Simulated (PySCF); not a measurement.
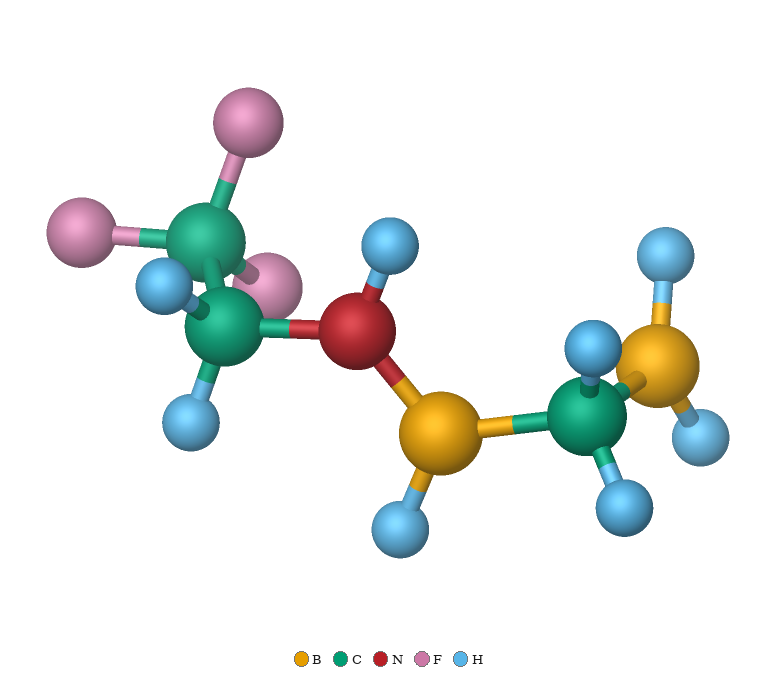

The geometry was computed by an optimisation with GFN2-xTB. No frequency run is at hand to confirm it as a minimum. Method: PBE0/pcSseg-1, gas phase (PySCF 2.14.0).

### What is the dipole moment?

2.47 D.

### Give the LUMO energy (Kohn–Sham orbital) at this level.

−1.40 eV.

### What is the HOMO energy (Kohn–Sham orbital)?

−8.36 eV.

The geometry is semi-empirical. Around B such bond lengths and angles can be off by a tenth of an ångström or more and by several degrees, and values that hang on the shape move with them.

Time and hardware: the PBE0/pcSseg-1 NMR shielding run behind this (17 atoms in its input) needed 29 s (wall time) on one thread of Intel Xeon Platinum 8488C, with a peak memory of 0.84 GiB. The host was shared, so the time is rough.
